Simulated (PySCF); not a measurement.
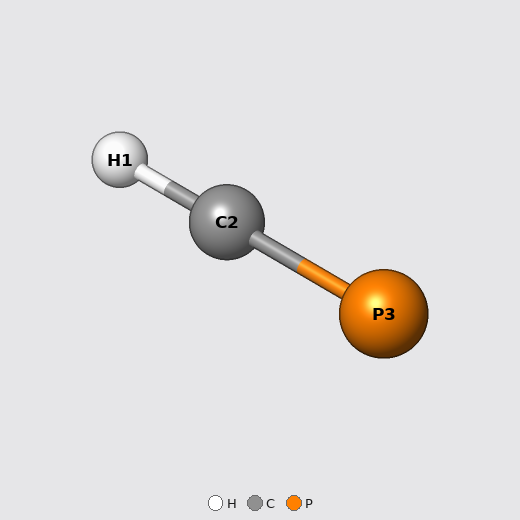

Computed geometry: GFN2-xTB optimisation. No frequency run is at hand to confirm it as a minimum. Method: B3LYP/pcJ-1 indirect spin-spin coupling, non-relativistic, gas phase (PySCF 2.14.0). Isotopes: 13C, 1H, 31P.

Give the spin–spin coupling constants of these pairs, with the number of bonds between them: H1/C2, C2/P3, H1/P3.

```
  pair  bonds apart  J (Hz)
H1, C2            1   228.9
C2, P3            1    95.1
H1, P3            2    50.1
```

The geometry is semi-empirical. Around P such bond lengths and angles can be off by a tenth of an ångström or more and by several degrees, and values that hang on the shape move with them.

Timing: the B3LYP/pcJ-1 indirect spin-spin coupling run behind this (3 atoms in its input) took 1.4 s on one thread (processor not recorded).
